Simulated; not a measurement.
# Spin valve Ir(100) / 4 Fe(100) / 4 Ir(100) / 4 Fe(100) / Ir(100) and its spacer series, part 3 of 3

Aim: conductance with parallel and antiparallel films against the spacer's thickness, first Ir(100) / 4 Fe(100) / 4 Ir(100) / 4 Fe(100) / Ir(100).

unnamed code; plane-wave DFT, PBE, PAW files, collinear spin; ballistic transport by layer matching (Landauer), zero bias; PAW set soft_1.

So far, junction conductance per cell (G₀): step 2 (parallel, 4-layer spacer) 0.518; step 3 (other starting moments, alignment antiparallel) 0.269; step 6 (22 atoms, spacer layers 5) 0.492; step 7 (22 atoms, spacer layers 5, alignment antiparallel) 0.279.

In doubt: warnings of the run leave room for a lower electronic state (steps 2, 7, 11), so energies may not be the lowest and differences between runs may mislead.

**10. Parallel, 6-layer spacer, spacer layers 6**

The spacer grows to 6 layers, parallel moments first.

This step: plane-wave DFT, PBE, PAW files, collinear spin; ballistic transport by layer matching (Landauer), zero bias; PAW set soft_1.

System of this step: Ir(100) / 4 Fe(100) / 6 Ir(100) / 4 Fe(100) / Ir(100). The cell holds 22 atoms: 14 Ir and 8 Fe. Its edges and angles: a = 2.715 Å, b = 2.715 Å, c = 39.658 Å, α = 90.0°, β = 90.0°, γ = 90.0°. It derives from Ir and Fe. Regions: lead, 8 atoms (8 Ir); films, 14 atoms (8 Fe and 6 Ir). The structure is stacked along c, and the current runs across the ab planes.

Contents of input.yaml:

```yaml
crystal:
  lattice:
    - [2.7148657757, 0.0, 0.0]
    - [0.0, 2.7148657757, 0.0]
    - [0.0, 0.0, 39.6583972116]
  atoms:
    - { symbol: Ir, position: [0.0, 0.0, 0.0242029448] }
    - { symbol: Ir, position: [0.5, 0.5, 0.0726088345] }
    - { symbol: Ir, position: [0.0, 0.0, 0.1210147242] }
    - { symbol: Ir, position: [0.5, 0.5, 0.1694206139] }
    - { symbol: Fe, position: [0.0, 0.0, 0.2137684052], spin: 3.0 }
    - { symbol: Fe, position: [0.5, 0.5, 0.2540580983], spin: 3.0 }
    - { symbol: Fe, position: [0.0, 0.0, 0.2943477914], spin: 3.0 }
    - { symbol: Fe, position: [0.5, 0.5, 0.3346374844], spin: 3.0 }
    - { symbol: Ir, position: [0.0, 0.0, 0.3789852758] }
    - { symbol: Ir, position: [0.5, 0.5, 0.4273911655] }
    - { symbol: Ir, position: [0.0, 0.0, 0.4757970552] }
    - { symbol: Ir, position: [0.5, 0.5, 0.5242029448] }
    - { symbol: Ir, position: [0.0, 0.0, 0.5726088345] }
    - { symbol: Ir, position: [0.5, 0.5, 0.6210147242] }
    - { symbol: Fe, position: [0.0, 0.0, 0.6653625156], spin: 3.0 }
    - { symbol: Fe, position: [0.5, 0.5, 0.7056522086], spin: 3.0 }
    - { symbol: Fe, position: [0.0, 0.0, 0.7459419017], spin: 3.0 }
    - { symbol: Fe, position: [0.5, 0.5, 0.7862315948], spin: 3.0 }
    - { symbol: Ir, position: [0.0, 0.0, 0.8305793861] }
    - { symbol: Ir, position: [0.5, 0.5, 0.8789852758] }
    - { symbol: Ir, position: [0.0, 0.0, 0.9273911655] }
    - { symbol: Ir, position: [0.5, 0.5, 0.9757970552] }
magnetization:
  spin_polarized: true
kpoints:
  mp_grid: { grid: [15, 15, 1] }
hamiltonian:
  xc: pbe
  pseudopotentials: { kind: paw, paw: { folder: soft_1 } }
scf:
  occupations: { method: fermi_dirac, width: 0.05 }
output:
  transmission:
    leads: [[0, 1]]
    kmesh: [24, 24]
    e_range: [-0.27, 0.27]
    de: 0.036
  write_potential: true
  write_density: true
  volumetric_format: npy
```

Command:

```console
dft run input.yaml --threads 8 --pin off --max-ram 15360MiB --backend cpu --events-out ev --progress --plain --runs-dir out
```

Numbers of over 12 decimals in the logs are rounded to 6 here.

What it wrote:

```text
[...]
Crystal: 22 atoms, lattice volume = 292.302 Å³
Basis set: ecut = 420 eV, 5825 PW (Γ)
Bands: 234, of which v1, the nominal top of the filled ones, is band 183 counted from 1 (182 counted from 0)
Symmetry: 16 space group operations
[...]
k-points: 36 of 225
[...]
Starting moments: Σ|m| = 24 μB on 8 of 22 sites
[...]
points     : 91, standing for a mesh of 24 x 24
[...]
filled         : 16.2 meV over the level at which it is neutral
    channels       : 2.055556e0 up, 2.055556e0 down
[...]
slowest decay  : 0.0205 /Å at (0.4583, 0.2917)
  junction   : crystal 0 to crystal 0, 0.70 to 38.44 Å
    transmission   : 6.164853e-1 up, 3.337720e-1 down
[...]
resistance     : 1.4866e-3 Ω µm² beyond half of each lead's own
[key lines of the parts left out:]
SCF converged after 19 iterations
Magnetization: 19.5472 μB (192.7736 up, 173.2264 down)
Free energy (F): -202959.366767 eV
Fermi energy:    23.183957 eV
```

The job ended after 4.2 min (8 threads of Intel Xeon at 2.70GHz, shared host; peak memory 4.9 GiB).

This step gave:

```
free energy                                                                : -202959.3668 eV
energy at zero smearing                                                    : -202959.2877 eV
magnetization                                                              : 19.55 μB
absolute magnetization                                                     : 21.24 μB
step of the lead's potential                                               : 17.9 meV
estimated errors of the lead's conductance                                 : 0, 7.6, 0.3 % (band edges, k-mesh, distance from neutral)
lead conductance per cell                                                  : 2.029 G₀
conductance of the junction                                                : 5.00e14 S/m²
junction conductance per cell                                              : 0.4760 G₀
estimated errors of the junction's conductance                             : 0.2, 1, 10.3, 21.3, 0.6 % (energy step, band edges, k-mesh, leads' steps, distance from neutral)
area resistance that the stack adds (contact term taken off, spin by spin) : 1.487 fΩ m²
```

Per spin. The transmission, zone mean by energy, zero at the Fermi level:

```tsv
energy (eV)	T up	T down
-0.270	0.645	0.311
-0.234	0.650	0.352
-0.198	0.653	0.370
-0.162	0.586	0.394
-0.126	0.596	0.423
-0.090	0.630	0.418
-0.054	0.609	0.357
-0.018	0.586	0.357
0.018	0.616	0.334
0.054	0.605	0.328
0.090	0.602	0.368
0.126	0.593	0.445
0.162	0.605	0.342
0.198	0.566	0.345
0.234	0.603	0.368
0.270	0.593	0.433
```

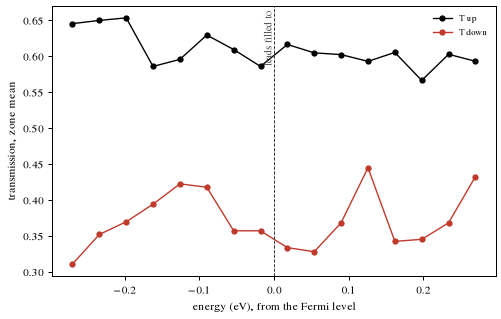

Transmission, zone mean against energy.

The conductance of the junction is 5.0e14 S/m², 1.7 times the 2.9e14 S/m² of the last finished run.

**11. Antiparallel, 6-layer spacer, spacer layers 6, alignment antiparallel**

The second film's moments are reversed.

input.yaml: that of step 10 with these lines changed.

```diff
@@ -20,6 +20,6 @@
     - { symbol: Ir, position: [0.5, 0.5, 0.6210147242] }
-    - { symbol: Fe, position: [0.0, 0.0, 0.6653625156], spin: 3.0 }
-    - { symbol: Fe, position: [0.5, 0.5, 0.7056522086], spin: 3.0 }
-    - { symbol: Fe, position: [0.0, 0.0, 0.7459419017], spin: 3.0 }
-    - { symbol: Fe, position: [0.5, 0.5, 0.7862315948], spin: 3.0 }
+    - { symbol: Fe, position: [0.0, 0.0, 0.6653625156], spin: -3.0 }
+    - { symbol: Fe, position: [0.5, 0.5, 0.7056522086], spin: -3.0 }
+    - { symbol: Fe, position: [0.0, 0.0, 0.7459419017], spin: -3.0 }
+    - { symbol: Fe, position: [0.5, 0.5, 0.7862315948], spin: -3.0 }
     - { symbol: Ir, position: [0.0, 0.0, 0.8305793861] }
```

What it wrote:

```text
[...]
Crystal: 22 atoms, lattice volume = 292.302 Å³
Basis set: ecut = 420 eV, 5825 PW (Γ)
Bands: 234, of which v1, the nominal top of the filled ones, is band 183 counted from 1 (182 counted from 0)
Symmetry: 8 space group operations
[...]
k-points: 36 of 225
[...]
Starting moments: Σ|m| = 24 μB on 8 of 22 sites
[...]
points     : 91, standing for a mesh of 24 x 24
[...]
filled         : 8.9 meV over the level at which it is neutral
    channels       : 2.048611e0 up, 2.055556e0 down
[...]
slowest decay  : 0.0203 /Å at (0.4583, 0.2917)
  junction   : crystal 0 to crystal 0, 0.70 to 38.44 Å
    transmission   : 2.929398e-1 up, 2.920247e-1 down
[...]
resistance     : 2.7631e-3 Ω µm² beyond half of each lead's own
[key lines of the parts left out:]
SCF converged after 20 iterations
Magnetization: 0.0000 μB (183.0000 up, 183.0000 down)
Free energy (F): -202959.357597 eV
Fermi energy:    23.186329 eV
```

Run time: 5.6 min. Hardware: 8 threads; peak memory 5.1 GiB.

This step gave:

```yaml
free_energy: -202959.3576 eV
energy_at_zero_smearing: -202959.2773 eV
fermi_energy: 23.19 eV
absolute_magnetization: 21.17 μB
step_of_the_lead_s_potential: 15.3 meV
estimated_errors_of_the_lead_s_conductance: 0, 7.6, 0.2 % (band edges, k-mesh, distance from neutral)
lead_conductance_per_cell: 2.027 G₀
conductance_of_the_junction: 3.09e14 S/m²
junction_conductance_per_cell: 0.2943 G₀
estimated_errors_of_the_junction_s_conductance: 0.7, 0, 20.7, 20.6, 0.2 % (energy step, band edges, k-mesh, leads' steps, distance from neutral)
area_resistance_that_the_stack_adds_contact_term_taken_off_spin_by_spin: 2.763 fΩ m²
```

Per spin. The transmission, zone mean by energy, zero at the Fermi level:

```tsv
energy (eV)	T up	T down
-0.270	0.246	0.246
-0.234	0.275	0.275
-0.198	0.291	0.291
-0.162	0.280	0.280
-0.126	0.302	0.302
-0.090	0.295	0.295
-0.054	0.307	0.307
-0.018	0.292	0.292
0.018	0.293	0.292
0.054	0.297	0.297
0.090	0.288	0.289
0.126	0.306	0.306
0.162	0.315	0.316
0.198	0.332	0.331
0.234	0.331	0.331
0.270	0.331	0.331
```

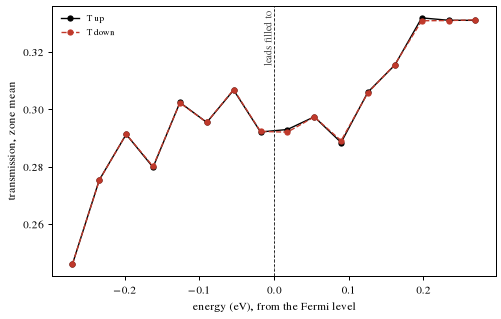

Transmission, zone mean against energy.

The conductance of the junction is 3.1e14 S/m², 38 % under the 5.0e14 S/m² of the last finished run.

**12. All levels side by side**

Times are for 8 threads of Intel Xeon at 2.70GHz, shared host. Results by setting:

```tsv
no.	spacer layers	alignment	conductance of the junction (S/m²)	magnetization (μB)	time	memory (GiB)
1	4	parallel	5.44e14	19.42	4.5 min	4.1
2	4	antiparallel	2.83e14	-1.10e-8	5.1 min	4.3
3	5	parallel	5.17e14	19.46	5.1 min	4.9
4	5	antiparallel	2.93e14	-2.40e-7	6 min	5.1
5	6	parallel	5.00e14	19.55	4.2 min	4.9
6	6	antiparallel	3.09e14	3.23e-8	5.6 min	5.1
```

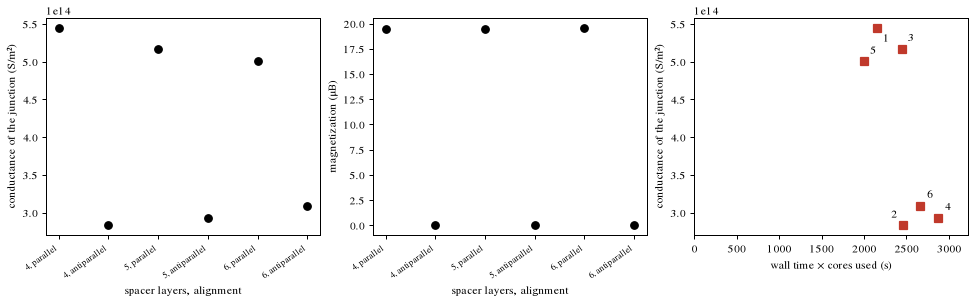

The series as plots; the last panel sets the first result against cost, with the runs numbered as in the table.

**13. Magnetoresistance, 6-layer spacer**

This step: plane-wave DFT, PBE, PAW files, collinear spin; ballistic transport by layer matching (Landauer), zero bias; (parallel - antiparallel) / antiparallel conductance; PAW set soft_1.

This step gave:

* parallel: 5.00e14
* antiparallel: 3.09e14
* magnetoresistance: 61.74 %

Parallel films pass 0.500 and antiparallel ones 0.309×10¹⁵ S/m², a magnetoresistance of 62 %: one spin passes both films easily only when they are parallel.

**14. Coupling energy, 6-layer spacer**

This step: plane-wave DFT, PBE, PAW files, collinear spin; ballistic transport by layer matching (Landauer), zero bias; (E parallel - E antiparallel) / 2A, printed in mJ/m^2; PAW set soft_1.

This step gave:

```
E parallel less E antiparallel : -0.01045 eV
coupling of the two films      : -11.36 mJ/m²
```

The parallel state lies lower, by 10 meV per cell.

**15. Magnetoresistance against the spacer**

This step: plane-wave DFT, PBE, PAW files, collinear spin; ballistic transport by layer matching (Landauer), zero bias; against the spacer's thickness; PAW set soft_1.

Table of magnetoresistance by spacer:

```tsv
spacer (layers)	magnetoresistance (%)
4.000	92.3
5.000	76.4
6.000	61.7
```

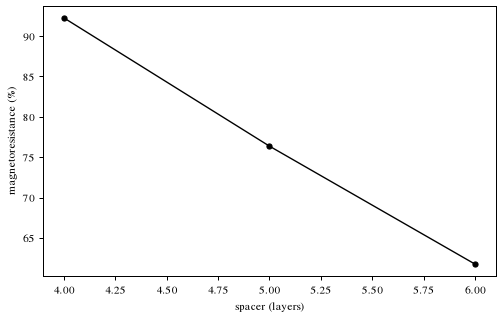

Magnetoresistance, plotted against spacer.

**16. Coupling against the spacer**

Coupling of the two films against spacer:

```tsv
spacer (layers)	coupling of the two films (mJ/m²)
4.000	31.4
5.000	-31.6
6.000	-11.4
```

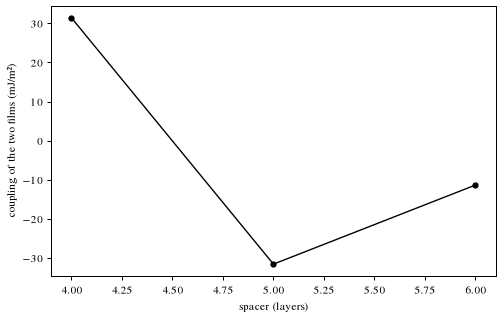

Coupling of the two films against spacer.

**17. What came out**

* magnetoresistance, 4 spacer layers: 92.3 %
* magnetoresistance, 5 spacer layers: 76.4 %
* magnetoresistance, 6 spacer layers: 61.7 %
* E parallel less E antiparallel, 4 spacer layers: 28.9 meV
* E parallel less E antiparallel, 5 spacer layers: -29.1 meV
* E parallel less E antiparallel, 6 spacer layers: -10.5 meV

**Reading.** The ballistic magnetoresistance lies between 62 and 92 % over these spacers. The energy difference changes sign 1 time along the series. Oscillations are known from such multilayers, but so few spacers, one k-point along the stack and the coupling across the lead don't show one. The cell repeats, so the films also couple across the lead, and with one k-point along the stack and this mesh differences under about 1 meV aren't converged. Interfaces are ideal and not relaxed. Spin-orbit coupling is left out, which matters for Ir. One magnetic start was tried for each arrangement, and the two spins conduct in parallel without mixing. The program's error estimates for the conductances, leads' steps apart, run from 7.9 to 21 %. The program's estimate of the error from the leads' steps alone runs to 55 %, although the steps are small; only longer leads would test it. Fe(100) is compressed by 5.3 % in plane to fit Ir(100), at its own atomic volume.

[Logs are printed without paths, hosts, clocks, repeated set-up lines and the standing remarks that a program may print on its own settings, such as how far it seeks lower states.]

[Hosts, paths, dates, database ids (printed as entryN), source tags and the programs' standing remarks are cut or masked in the printed files.]
